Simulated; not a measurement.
**Two runs on SiN₂H₄**

System: SiN₂H₄ (Si(NH2)2).
Method of run A: RKS r2SCAN0-D4/def2-TZVP.

Text and figures count atoms from 1; the logs count them from 0 in places.

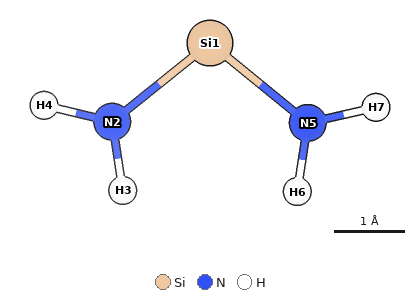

The structure (ball-and-stick view, seen on its broad side; atoms are numbered from 1 in the order of the input).

## Input, run A
```yaml
crystal:
  periodic: [false, false, false]
  atoms:
    - { symbol: Si, position_ang: [0.009137, 0.855718, -0.739809] }
    - { symbol: "N", position_ang: [1.420358, 1.694986, -1.497225] }
    - { symbol: H, position_ang: [1.278036, 2.447061, -2.143979] }
    - { symbol: H, position_ang: [2.396657, 1.50395, -1.354293] }
    - { symbol: "N", position_ang: [-1.383644, 1.743617, -1.475604] }
    - { symbol: H, position_ang: [-1.225316, 2.490483, -2.124671] }
    - { symbol: H, position_ang: [-2.36366, 1.586504, -1.317594] }
basis:
  gaussian: { orbitals: def2-TZVP }
hamiltonian:
  xc: { name: r2SCAN0 }
  dispersion: d4
output:
  forces: true
```

Launched with:
```bash
dft run input.yaml --threads 1 --pin off --max-ram 2560MiB --backend cpu --events-out ev --progress --plain --runs-dir out
```

Hardware: 1 thread of AMD EPYC (Zen 3), 192 GiB of memory available, shared host.

## Output (run A)
```
Engine: dft, x86_64-unknown-linux-gnu
Functional definition: r2SCAN0
  parameter a = 0.25
  parameter k0 = 0.174
  parameter k1 = 0.065
  parameter a1 = 4.9479
  exchange = (1 - a)*r2scan_x(k0 = k0, k1 = k1, a1 = a1) + a*exact_x
  correlation = r2scan_c
754 factors; their error is unknown
mean field evaluation 1: about -10910.6769 eV, gradient 7.7e1 eV
mean field evaluation 2: about -10894.7124 eV, gradient 1.1e2 eV
mean field evaluation 4: about -10921.8680 eV, gradient 2.6e0 eV
mean field evaluation 8: about -10921.9208 eV, gradient 4.9e-2 eV
mean field -10921.92076656 eV, -401.3731850274 hartree, gradient 2.6e-5 eV, S^2 0.000000; 0 other end points of the search recorded, 0 dependent functions left out
the calculation of the forces begins
reference -10921.92077407 eV, -401.3731853034 hartree; 16, 16 occupied and 107, 107 virtual orbitals, 754 factors
Total energy: -10921.95061924 eV, -401.3742820930 hartree
Atom 0 at     0.009137     0.855718    -0.739809 Å, force     0.015103     1.415613    -1.223935 eV/Å
Atom 1 at     1.420358     1.694986    -1.497225 Å, force    -2.045382    -0.644619     0.603612 eV/Å
Atom 2 at     1.278036     2.447061    -2.143979 Å, force     0.135192     0.159049    -0.140557 eV/Å
Atom 3 at     2.396657     1.503950    -1.354293 Å, force    -0.293638    -0.184143     0.165845 eV/Å
Atom 4 at    -1.383644     1.743617    -1.475604 Å, force     2.030909    -0.715296     0.572162 eV/Å
Atom 5 at    -1.225316     2.490483    -2.124671 Å, force    -0.131758     0.163652    -0.138478 eV/Å
Atom 6 at    -2.363660     1.586504    -1.317594 Å, force     0.289574    -0.194256     0.161351 eV/Å
Dipole moment:     0.003539     0.331383    -0.286483 e Å
```

The input of run B differs as follows (lines with − go, lines with + come):
```diff
-    - { symbol: "N", position_ang: [1.420358, 1.694986, -1.497225] }
-    - { symbol: H, position_ang: [1.278036, 2.447061, -2.143979] }
-    - { symbol: H, position_ang: [2.396657, 1.50395, -1.354293] }
-    - { symbol: "N", position_ang: [-1.383644, 1.743617, -1.475604] }
-    - { symbol: H, position_ang: [-1.225316, 2.490483, -2.124671] }
-    - { symbol: H, position_ang: [-2.36366, 1.586504, -1.317594] }
+    - { symbol: "N", position_ang: [1.549806, -0.126462, 0.074114] }
+    - { symbol: H, position_ang: [2.492111, 0.120612, -0.160789] }
+    - { symbol: H, position_ang: [1.514769, -0.885995, 0.731355] }
+    - { symbol: "N", position_ang: [-1.551932, -0.072667, 0.098031] }
+    - { symbol: H, position_ang: [-2.488613, 0.206999, -0.122379] }
+    - { symbol: H, position_ang: [-1.533124, -0.83314, 0.75485] }
```

How does run B compare with run A?

With the same method and basis, run B lies 29.4 kcal/mol higher. The largest force goes from 2.228 to 4.965 eV/Å.

## Output (run B)
```
Engine: dft, x86_64-unknown-linux-gnu
Functional definition: r2SCAN0
  parameter a = 0.25
  parameter k0 = 0.174
  parameter k1 = 0.065
  parameter a1 = 4.9479
  exchange = (1 - a)*r2scan_x(k0 = k0, k1 = k1, a1 = a1) + a*exact_x
  correlation = r2scan_c
754 factors; their error is unknown
mean field evaluation 1: about -10907.5858 eV, gradient 8.1e1 eV
mean field evaluation 2: about -10871.8576 eV, gradient 1.3e2 eV
mean field evaluation 4: about -10920.5663 eV, gradient 4.0e0 eV
mean field evaluation 8: about -10920.6097 eV, gradient 3.5e-2 eV
mean field evaluation 16: about -10920.6457 eV, gradient 1.5e-5 eV
mean field -10920.64568542 eV, -401.3263266598 hartree, gradient 1.6e-5 eV, S^2 0.000000; 0 other end points of the search recorded, 0 dependent functions left out
the calculation of the forces begins
reference -10920.64569328 eV, -401.3263269485 hartree; 16, 16 occupied and 107, 107 virtual orbitals, 754 factors
Total energy: -10920.67475800 eV, -401.3273950573 hartree
Atom 0 at     0.009137     0.855718    -0.739809 Å, force    -0.040099    -3.755438     3.246776 eV/Å
Atom 1 at     1.549806    -0.126462     0.074114 Å, force    -3.244400     1.717397    -1.410712 eV/Å
Atom 2 at     2.492111     0.120612    -0.160789 Å, force    -0.047981     0.154372    -0.132353 eV/Å
Atom 3 at     1.514769    -0.885995     0.731355 Å, force    -0.184736     0.066603    -0.053358 eV/Å
Atom 4 at    -1.551932    -0.072667     0.098031 Å, force     3.279844     1.604245    -1.461021 eV/Å
Atom 5 at    -2.488613     0.206999    -0.122379 Å, force     0.051287     0.152640    -0.133112 eV/Å
Atom 6 at    -1.533124    -0.833140     0.754850 Å, force     0.186086     0.060181    -0.056221 eV/Å
Dipole moment:    -0.001348    -0.126271     0.109172 e Å
```

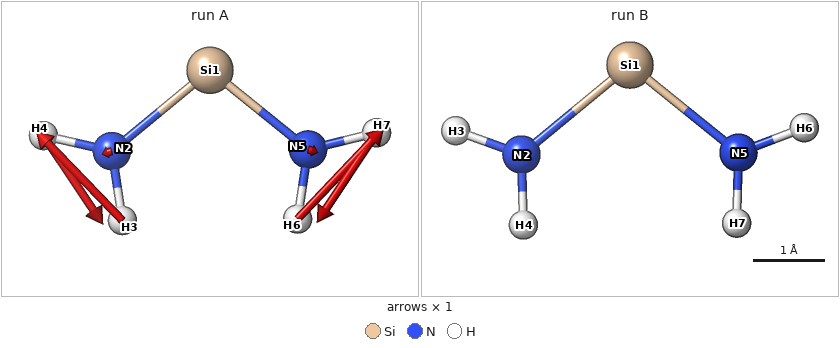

The two input geometries at one scale (ball-and-stick view, seen on its broad side). The red arrows on the first give the shifts of the atoms after the best rigid fit, at true length. The largest moves after the best rigid fit, 1.79 Å, are those of H3 and H6. Largest moves by element: H 1.79 Å, N 0.16 Å, Si 0.07 Å. Among the contacts that change: Si1–N2 1.808 → 2.000 Å.

## The two runs side by side

```csv
quantity,run A,run B
outcome,converged,converged
total energy (hartree),−401.374282,−401.327395
largest force (eV/Å),2.228,4.965
basis functions,123,123
wall time (shared host),3.7 s,3.7 s
```
